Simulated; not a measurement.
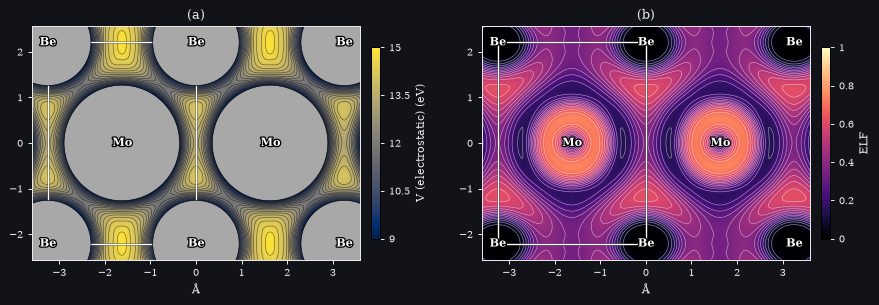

Figure 1: Be4Mo. (a) electrostatic potential (local pseudopotential plus Hartree) felt by an electron; (b) electron localisation function on the (010) plane of the conventional cell. Grey discs cover the atomic cores in the potential map.

Space group P4/mmm; a structure generated by program, which may or may not match a known phase; computed without spin polarisation.

Method: DFT PBE, scalar-relativistic, plane waves, PAW.

In a PAW calculation such maps are meaningful between the atoms, not at the nuclei.

```
CELL_PARAMETERS angstrom
3.25107 0.00000 0.00000
0.00000 3.25107 0.00000
0.00000 0.00000 4.41414
ATOMIC_POSITIONS crystal
Be 0.50000 0.50000 0.28166
Be 0.00000 0.50000 0.00000
Be 0.50000 0.50000 0.71834
Be 0.50000 0.00000 0.00000
Mo 0.00000 0.00000 0.50000
```

**Interpret the plot.**

Atoms in the plane: Be and Mo. Be–Mo (2.74 Å): the ELF is about 0.30 at the midpoint. The features right at Mo lie inside the PAW spheres, where the map follows smoothed inner orbitals and isn't to be read closely. Outside the cores the potential energy rises away from the atoms and is highest about 1.6 Å from the nearest atoms; its zero is arbitrary.

The PBE single point behind this (5 atoms in its input) needed 5.9 min of wall time on one thread of Intel Xeon at 2.5 GHz (Skylake/Cascade Lake), with a peak memory of 0.44 GiB. Command: `dft run input.yaml --threads 1 --pin off --max-ram 2560MiB --backend cpu --events-out ev --progress --plain --runs-dir out`. The host was shared, so the time is rough. The program was a development build.
